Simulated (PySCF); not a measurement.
C6H15FSi2 (SMILES CC/C(=C/[SiH2]CF)C[SiH3])

The calculation's input:

```
{"job": {"kind": "nmr", "xc": "PBE0", "basis": "pcSseg-1"}, "charge": 0, "multiplicity": 1}
C     -2.518745     1.000233     0.052675
C     -1.803983     0.539006    -1.218093
C     -0.436777    -0.023047    -0.916029
C      0.548734     0.764722    -0.475404
Si     2.271727     0.208693    -0.005672
C      3.151785     1.774203     0.665526
F      4.453307     1.471961     1.019553
C     -0.277284    -1.490285    -1.091044
Si    -1.050547    -2.479743     0.351093
H     -3.509730     1.378479    -0.188380
H     -2.622270     0.172903     0.750794
H     -1.956929     1.791488     0.542109
H     -2.414353    -0.216324    -1.716186
H     -1.705164     1.391103    -1.895898
H      0.325754     1.821847    -0.372325
H      3.058634    -0.277823    -1.147693
H      2.293520    -0.800411     1.062423
H      2.679807     2.176833     1.565431
H      3.217186     2.574787    -0.075673
H      0.780073    -1.743607    -1.155949
H     -0.750616    -1.804081    -2.023216
H     -0.574432    -1.933809     1.620896
H     -2.512685    -2.395155     0.289610
H     -0.658745    -3.882211     0.202472
```

Run with:

```sh
OMP_NUM_THREADS=1 python probes_run.py task.json out
```

Geometry: GFN2-xTB.

The calculation used PBE0/pcSseg-1, SCF density, gas phase, non-relativistic (PySCF 2.14.0).

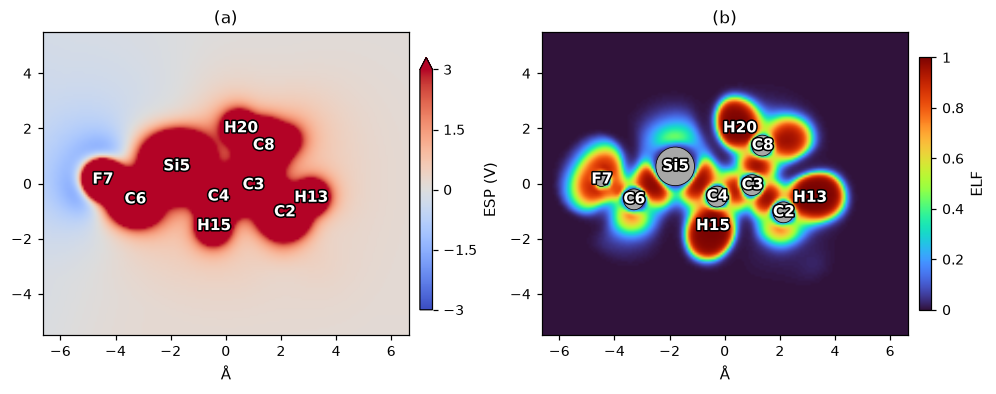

Figure 1. (a) electrostatic potential; (b) ELF on the plane of atoms Si5, C6 and F7. Grey discs cover the atomic cores in the ELF map.

**Interpret the plot.**

- The section cuts through C, Si, F and H sites.
- C–C (1.34 Å): the ELF peaks at about 0.90 between the atoms: a multiple bond.
- C–F (1.38 Å): the ELF peaks at about 0.85 between the atoms, as expected for a shared but strongly polarised pair.
- C–Si (1.87 Å): the ELF peaks at about 0.95 between the atoms, as expected for localised, covalent bonding.
- C–H (1.09 Å): the ELF climbs to about 1 towards the hydrogen, as it does in any bond to H: an ordinary covalent bond to hydrogen.
- C–C (1.49 Å): the ELF peaks at about 0.95 between the atoms (localised, covalent bonding).
- The ELF also peaks beside F7, away from the bonds: lone-pair regions.
- In this plane, outside the dense part of the molecule, the potential is most negative (−1.4 V) near F7.

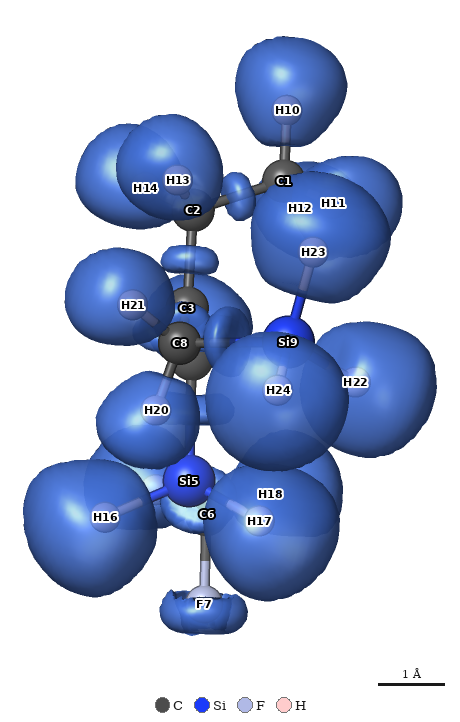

Figure 2. Isosurface of the ELF at 0.85 (blue), seen at an oblique angle. Core shells and regions of very low density are left out.

**Where are the electrons localised?**

At this value the surface marks out four regions between bonded C–C atoms (shared pairs), three regions between bonded C–Si atoms (shared pairs), 15 regions around hydrogen nuclei and one region wrapped around F (its lone pairs, merged into a ring or cap).

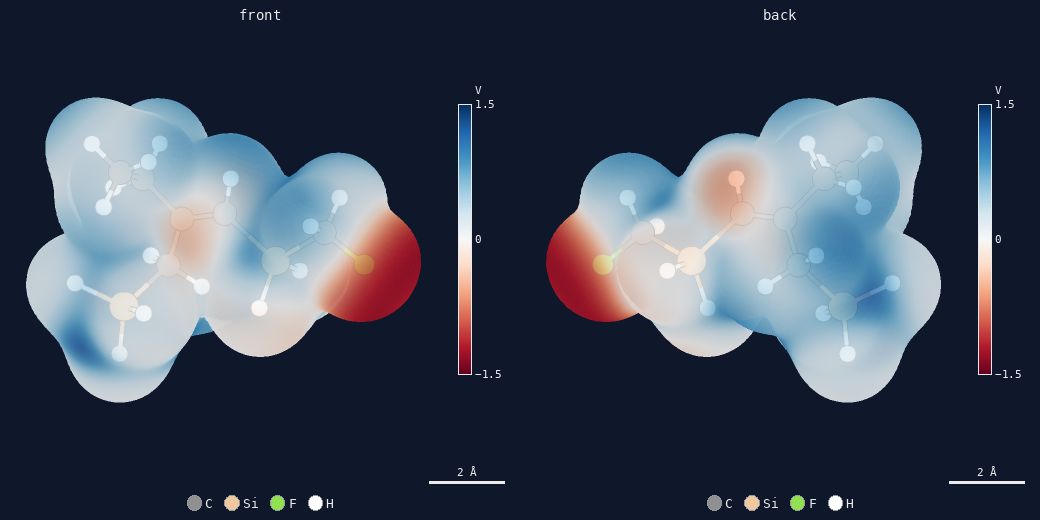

Figure 3. The molecular electrostatic potential painted on the density surface at 0.002 e/bohr³, seen from the front and from behind; red is negative and blue positive.

**Where is the surface potential most negative and most positive?**

The most negative region (about −1.3 V) lies over F7, the most positive (about +1.1 V) over Si9.

The PBE0/pcSseg-1 NMR shielding run behind this (24 atoms in its input) took 2.2 min (wall time) on one thread of Arm Neoverse N1, with a peak memory of 1.1 GiB. The host was shared with other jobs, which can slow a run.
